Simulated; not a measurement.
# Band gap in an electric field: 1T-CdCl₂ four layers, AA

Runs of 1T-CdCl₂ four layers, AA, by PBE; each point is a run of its own.

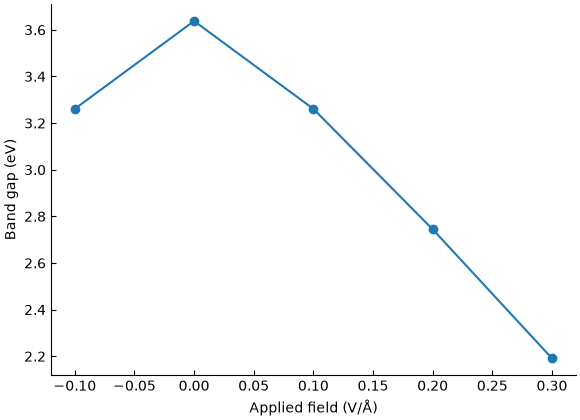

Without a field the gap is 3.64 eV; at 0.3 V/Å it is 2.19 eV.

Values given without a source come from calculations.

Measured cost of this study's runs, whether or not they are used above (PBE-D3(BJ), CdCl2, 12 atoms, k-mesh 12×12×1, cutoff 420 eV), all on 4 threads of Intel Xeon at 2.50GHz (Skylake/Cascade Lake), shared host:

| run | runs | wall time |
| --- | --- | --- |
| SCF, bands and DOS | 1 | 93 s |
| SCF and bands | 4 | 89 to 94 s each |
